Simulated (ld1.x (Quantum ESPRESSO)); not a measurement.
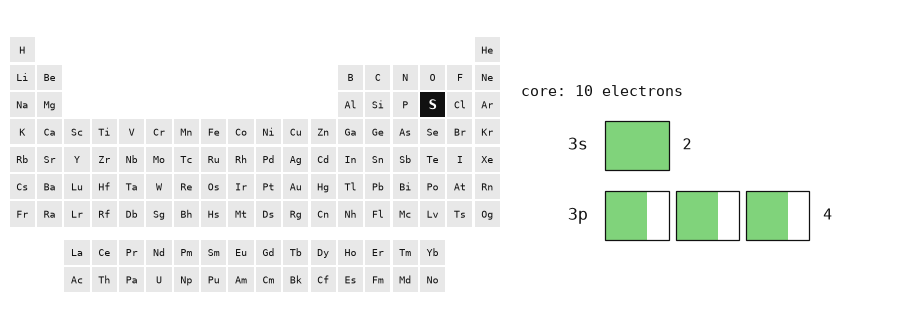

Figure 1. Left, the place of sulfur in the periodic table; right, the valence shells of the reference configuration: a box for each of the 2l + 1 orbitals, shaded by the share of the shell that is filled, with the electron count at the right.

**Pseudopotential generation: S (part 1 of 2)**

Sulfur (S, Z = 16), core [Ne], reference valence 3s2 3p4, valence charge 6. Computed at this level: ultrasoft potential, PW91, non-relativistic, made with ld1.x (Quantum ESPRESSO) 7.5.

## Key numbers

- outcome: generated, with a ghost state
- cutoffs needed: 25 Ry and 35 Ry (the cutoffs, on a coarse ladder, from which the occupation-weighted sum of valence levels, in a spherical-Bessel basis at the reference potential, stays within 10 and 1 mRy of its value at 400 Ry); ghost states and empty shells don't enter this sum
- ghost test: ghost state below the valence levels: p at -128.9 eV (spherical-Bessel basis up to 400 Ry, 20 bohr box)
- largest excitation error: -44 meV (all-electron minus pseudo) for 3s2 3p0, out of 7 test configurations
- lowest eigenvalue of the overlap operator S in a Bessel basis (separate test): 0.41 (s channel)
- density cutoff estimated by the generator: 243 Ry
- range over which the phases arctan(r u′/u) at the test radius agree within 0.05 rad (a looser test near the poles than one of phase shifts): s: over the whole range computed; p: over the whole range computed; d: over the whole range computed
- hardware: 1 CPU thread, shared host
- wall time: 1.3 s

## Notes

The potential has a bound ghost state, so it can't be used as it stands.

## Input
```
 &input
   title='S', zed=16., rel=0, dft='PW91', iswitch=3,
   config='[Ne] 3s2 3p4 3d-2',
   nld=3, rlderiv=1.75, eminld=-3.0, emaxld=5.0, deld=0.02
 /
 &inputp
   pseudotype=3, tm=.true., lloc=2,
   nlcc=.true., new_core_ps=.true., rcore=0.80,
   which_augfun='PSQ', rmatch_augfun_nc=.true.,
   file_pseudopw='S.UPF', file_wfcaegen='ae.wfc', file_wfcncgen='nc.wfc', file_beta='beta', file_chi='chi', file_wfcusgen='us.wfc'
 /
5
3S  1  0   2.00   0.00  1.25  1.55  0.0
3S  1  0   0.00  -0.20  1.25  1.55  0.0
3P  2  1   4.00   0.00  1.05  1.30  0.0
3P  2  1   0.00  -0.15  1.05  1.30  0.0
3D  3  2  -2.00   0.05  1.60  1.60  0.0
 &test
   configts(1)='3s2 3p4'
 /
```

## Input of the test run
```
 &input
   title='S', zed=16., rel=0, dft='PW91', iswitch=2,
   config='[Ne] 3s2 3p4 3d-2'
 /
 &test
   file_pseudo='S.UPF', nconf=8,
   configts(1)='3s2 3p4',
   configts(2)='3s2 3p3',
   configts(3)='3s2 3p2',
   configts(4)='3s2 3p1',
   configts(5)='3s2 3p4.3',
   configts(6)='3s1 3p4',
   configts(7)='3s2 3p0',
   configts(8)='3s0 3p6'
 /
```

Command:
```bash
ld1.x < S.in > S.out
```

## The program's output
```
     Program LD1 v.7.5
     --------------------------- All-electron run ----------------------------

     S

     atomic number is 16.00
     dft =PW91   lsd =0 sic =0 latt =0  beta=0.20 tr2=1.0E-14
     Exchange-correlation= PW91
                           (   1   4   2   2   0   0   0)
     mesh =1151 r(mesh) =  99.72449 a.u. xmin = -7.00 dx = 0.01250
     1 Ry =  13.60569312 eV

     n l     nl                  e(Ry)          e(Ha)          e(eV)
     1 0     1S 1( 2.00)      -176.2873       -88.1437     -2398.5113
     2 0     2S 1( 2.00)       -15.4719        -7.7360      -210.5064
     2 1     2P 1( 6.00)       -11.5165        -5.7583      -156.6905
     3 0     3S 1( 2.00)        -1.2635        -0.6317       -17.1905
     3 1     3P 1( 4.00)        -0.5195        -0.2597        -7.0680

     final scf error:  5.5E-15 reached in  28 iterations

     Etot =    -796.153170 Ry,    -398.076585 Ha,  -10832.215710 eV

     Ekin =     795.087189 Ry,     397.543595 Ha,   10817.712304 eV
     Encl =   -1893.993251 Ry,    -946.996625 Ha,  -25769.090946 eV
     Eh   =     353.848122 Ry,     176.924061 Ha,    4814.348959 eV
     Exc  =     -51.095231 Ry,     -25.547615 Ha,    -695.186028 eV

     normalization and overlap integrals

     s(1S/1S) =  1.000000  <r> =   0.0973  <r2> =    0.0127  r(max) =   0.0641
     s(2S/2S) =  1.000000  <r> =   0.4812  <r2> =    0.2755  r(max) =   0.3877
     s(2P/2P) =  1.000000  <r> =   0.4431  <r2> =    0.2454  r(max) =   0.3254
     s(3S/3S) =  1.000000  <r> =   1.6988  <r2> =    3.3603  r(max) =   1.4225
     s(3P/3P) =  1.000000  <r> =   2.0706  <r2> =    5.1763  r(max) =   1.6119

     ------------------------ End of All-electron run ------------------------

     --------------------- Generating US pseudopotential ---------------------

      Generating local pot.: lloc=2, matching radius rcloc =   1.6000

      Computing core charge for nlcc:

       r > 0.80 : true rho core
      Core charge pseudized with two Bessel functions
      Integrated core pseudo-charge :   5.89
      Wfc-us  3S rcutus= 1.533  Estimated cut-off energy=    19.40 Ry
      Wfc-us  3S rcutus= 1.533  Estimated cut-off energy=    21.39 Ry
      Wfc-us  3P rcutus= 1.287  Estimated cut-off energy=    43.44 Ry
      Wfc-us  3P rcutus= 1.287  Estimated cut-off energy=    43.92 Ry

     Q pseudized with Bessel functions
     Expected ecutrho=     242.5354 due to l1=  1   l2=  1

     ------------------- End of pseudopotential generation -------------------

     --------------------------- All-electron run ----------------------------

     S

     atomic number is 16.00
     dft =PW91   lsd =0 sic =0 latt =0  beta=0.20 tr2=1.0E-14
     Exchange-correlation= PW91
                           (   1   4   2   2   0   0   0)
     mesh =1151 r(mesh) =  99.72449 a.u. xmin = -7.00 dx = 0.01250
     1 Ry =  13.60569312 eV

     n l     nl                  e(Ry)          e(Ha)          e(eV)
     1 0     1S 1( 2.00)      -176.2873       -88.1437     -2398.5113
     2 0     2S 1( 2.00)       -15.4719        -7.7360      -210.5064
     2 1     2P 1( 6.00)       -11.5165        -5.7583      -156.6905
     3 0     3S 1( 2.00)        -1.2635        -0.6317       -17.1905
     3 1     3P 1( 4.00)        -0.5195        -0.2597        -7.0680

     final scf error:  5.5E-15 reached in  28 iterations

     Etot =    -796.153170 Ry,    -398.076585 Ha,  -10832.215710 eV

     Ekin =     795.087189 Ry,     397.543595 Ha,   10817.712304 eV
     Encl =   -1893.993251 Ry,    -946.996625 Ha,  -25769.090946 eV
     Eh   =     353.848122 Ry,     176.924061 Ha,    4814.348959 eV
     Exc  =     -51.095231 Ry,     -25.547615 Ha,    -695.186028 eV

     normalization and overlap integrals

     s(1S/1S) =  1.000000  <r> =   0.0973  <r2> =    0.0127  r(max) =   0.0641
     s(2S/2S) =  1.000000  <r> =   0.4812  <r2> =    0.2755  r(max) =   0.3877
     s(2P/2P) =  1.000000  <r> =   0.4431  <r2> =    0.2454  r(max) =   0.3254
     s(3S/3S) =  1.000000  <r> =   1.6988  <r2> =    3.3603  r(max) =   1.4225
     s(3P/3P) =  1.000000  <r> =   2.0706  <r2> =    5.1763  r(max) =   1.6119

     ------------------------ End of All-electron run ------------------------

     Computing logarithmic derivative in   1.74836
     Computing logarithmic derivative in   1.74836
     Computing the partial wave expansion
     R is outside the sphere for l=    0 j= 0.00
     R is outside the sphere for l=    0 j= 0.00
     R is outside the sphere for l=    1 j= 0.00
     R is outside the sphere for l=    1 j= 0.00
       no projector for channel:   2

     ---------------------- Testing the pseudopotential ----------------------

     S

     atomic number is 16.00   valence charge is  6.00
     dft =PW91   lsd =0 sic =0 latt =0  beta=0.20 tr2=1.0E-14
     mesh =1151 r(mesh) =  99.72449 xmin = -7.00 dx = 0.01250

     n l     nl             e AE (Ry)        e PS (Ry)    De AE-PS (Ry)
     1 0     3S   1( 2.00)       -1.26348       -1.26348        0.00000
     2 1     3P   1( 4.00)       -0.51949       -0.51949        0.00000

     eps = 7.0E-18  iter =  1

     Etot =    -796.153170 Ry,    -398.076585 Ha,  -10832.215710 eV
     Etotps =   -34.911345 Ry,     -17.455672 Ha,    -474.993044 eV

     Ekin =       7.252011 Ry,       3.626006 Ha,      98.668639 eV
     Encl =     -44.950619 Ry,     -22.475310 Ha,    -611.584330 eV
     Ehrt =      16.808275 Ry,       8.404137 Ha,     228.688226 eV
     Ecxc =     -19.509473 Ry,      -9.754736 Ha,    -265.439896 eV
     (Ecc =     -14.592007 Ry,      -7.296004 Ha,    -198.534375 eV)
     Epseu=       5.488461 Ry,       2.744231 Ha,      74.674317 eV

     ---------------------- End of pseudopotential test ----------------------
```

## Output of the test run (extracts)
```
     ---------------------- Testing the pseudopotential ----------------------

     S

     atomic number is 16.00   valence charge is  6.00
     dft =PW91   lsd =0 sic =0 latt =0  beta=0.20 tr2=1.0E-14
     mesh =1151 r(mesh) =  99.72449 xmin = -7.00 dx = 0.01250

     n l     nl             e AE (Ry)        e PS (Ry)    De AE-PS (Ry)
     1 0     3S   1( 2.00)       -1.26348       -1.26348        0.00000
     2 1     3P   1( 4.00)       -0.51949       -0.51949        0.00000

     eps = 7.9E-16  iter =  1

     Etot =    -796.153170 Ry,    -398.076585 Ha,  -10832.215706 eV
     Etotps =   -34.911345 Ry,     -17.455672 Ha,    -474.993045 eV

     Ekin =       7.252011 Ry,       3.626006 Ha,      98.668638 eV
     Encl =     -44.950619 Ry,     -22.475310 Ha,    -611.584331 eV
     Ehrt =      16.808275 Ry,       8.404137 Ha,     228.688227 eV
     Ecxc =     -19.509473 Ry,      -9.754736 Ha,    -265.439897 eV
     (Ecc =     -14.592007 Ry,      -7.296004 Ha,    -198.534375 eV)
     Epseu=       5.488461 Ry,       2.744231 Ha,      74.674317 eV

     ---------------------- End of pseudopotential test ----------------------

     ---------------------- Testing the pseudopotential ----------------------

     S

     atomic number is 16.00   valence charge is  6.00
     dft =PW91   lsd =0 sic =0 latt =0  beta=0.20 tr2=1.0E-14
     mesh =1151 r(mesh) =  99.72449 xmin = -7.00 dx = 0.01250

     n l     nl             e AE (Ry)        e PS (Ry)    De AE-PS (Ry)
     1 0     3S   1( 2.00)       -2.02576       -2.02581        0.00005
     2 1     3P   1( 3.00)       -1.23952       -1.23963        0.00011

     eps = 5.7E-15  iter = 10

     Etot =    -795.283397 Ry,    -397.641698 Ha,  -10820.381845 eV
     Etotps =   -34.041531 Ry,     -17.020765 Ha,    -463.158620 eV
     dEtot_ae =       0.869773 Ry
     dEtot_ps =       0.869814 Ry,   Delta E=      -0.000041 Ry

     Ekin =       6.651501 Ry,       3.325751 Ha,      90.498284 eV
     Encl =     -39.773845 Ry,     -19.886922 Ha,    -541.150723 eV
     Ehrt =      12.587121 Ry,       6.293560 Ha,     171.256505 eV
     Ecxc =     -18.858571 Ry,      -9.429285 Ha,    -256.583927 eV
     (Ecc =     -14.592007 Ry,      -7.296004 Ha,    -198.534375 eV)
     Epseu=       5.352262 Ry,       2.676131 Ha,      72.821239 eV

     ---------------------- End of pseudopotential test ----------------------

     ---------------------- Testing the pseudopotential ----------------------

     S

     atomic number is 16.00   valence charge is  6.00
     dft =PW91   lsd =0 sic =0 latt =0  beta=0.20 tr2=1.0E-14
     mesh =1151 r(mesh) =  99.72449 xmin = -7.00 dx = 0.01250

     n l     nl             e AE (Ry)        e PS (Ry)    De AE-PS (Ry)
     1 0     3S   1( 2.00)       -2.89012       -2.89040        0.00028
     2 1     3P   1( 2.00)       -2.06219       -2.06267        0.00048

     eps = 8.6E-15  iter = 10

     Etot =    -793.640100 Ry,    -396.820050 Ha,  -10798.023655 eV
     Etotps =   -32.397965 Ry,     -16.198982 Ha,    -440.796766 eV
     dEtot_ae =       2.513069 Ry
     dEtot_ps =       2.513380 Ry,   Delta E=      -0.000311 Ry

     Ekin =       5.668936 Ry,       2.834468 Ha,      77.129809 eV
     Encl =     -33.600000 Ry,     -16.800000 Ha,    -457.151284 eV
     Ehrt =       8.599432 Ry,       4.299716 Ha,     117.001237 eV
     Ecxc =     -18.091185 Ry,      -9.045592 Ha,    -246.143108 eV
     (Ecc =     -14.592007 Ry,      -7.296004 Ha,    -198.534375 eV)
     Epseu=       5.024851 Ry,       2.512425 Ha,      68.366580 eV

     ---------------------- End of pseudopotential test ----------------------

     ---------------------- Testing the pseudopotential ----------------------

     S

     atomic number is 16.00   valence charge is  6.00
     dft =PW91   lsd =0 sic =0 latt =0  beta=0.20 tr2=1.0E-14
     mesh =1151 r(mesh) =  99.72449 xmin = -7.00 dx = 0.01250

     n l     nl             e AE (Ry)        e PS (Ry)    De AE-PS (Ry)
     1 0     3S   1( 2.00)       -3.83412       -3.83498        0.00086
     2 1     3P   1( 1.00)       -2.96694       -2.96828        0.00134

     eps = 6.0E-15  iter = 13

     Etot =    -791.131690 Ry,    -395.565845 Ha,  -10763.895000 eV
     Etotps =   -29.888686 Ry,     -14.944343 Ha,    -406.656283 eV
     dEtot_ae =       5.021479 Ry
     dEtot_ps =       5.022659 Ry,   Delta E=      -0.001180 Ry

     Ekin =       4.295433 Ry,       2.147717 Ha,      58.442349 eV
     Encl =     -26.545682 Ry,     -13.272841 Ha,    -361.172407 eV
     Ehrt =       5.140947 Ry,       2.570474 Ha,      69.946151 eV
     Ecxc =     -17.244647 Ry,      -8.622323 Ha,    -234.625374 eV
     (Ecc =     -14.592007 Ry,      -7.296004 Ha,    -198.534375 eV)
     Epseu=       4.465263 Ry,       2.232631 Ha,      60.752997 eV

     ---------------------- End of pseudopotential test ----------------------

     ---------------------- Testing the pseudopotential ----------------------

     S

     atomic number is 16.00   valence charge is  6.00
     dft =PW91   lsd =0 sic =0 latt =0  beta=0.20 tr2=1.0E-14
     mesh =1151 r(mesh) =  99.72449 xmin = -7.00 dx = 0.01250

     n l     nl             e AE (Ry)        e PS (Ry)    De AE-PS (Ry)
     1 0     3S   1( 2.00)       -1.06042       -1.06043        0.00000
     2 1     3P   1( 4.30)       -0.32861       -0.32861       -0.00001

     eps = 1.6E-15  iter =  6

     Etot =    -796.280047 Ry,    -398.140023 Ha,  -10833.941956 eV
     Etotps =   -35.038221 Ry,     -17.519111 Ha,    -476.719289 eV
     dEtot_ae =      -0.126877 Ry
     dEtot_ps =      -0.126877 Ry,   Delta E=      -0.000000 Ry

     Ekin =       7.358096 Ry,       3.679048 Ha,     100.112000 eV
     Encl =     -46.276546 Ry,     -23.138273 Ha,    -629.624482 eV
     Ehrt =      18.054677 Ry,       9.027339 Ha,     245.646396 eV
     Ecxc =     -19.674140 Ry,      -9.837070 Ha,    -267.680314 eV
     (Ecc =     -14.592007 Ry,      -7.296004 Ha,    -198.534375 eV)
     Epseu=       5.499691 Ry,       2.749846 Ha,      74.827112 eV

     ---------------------- End of pseudopotential test ----------------------
```

(Continued in part 2.)
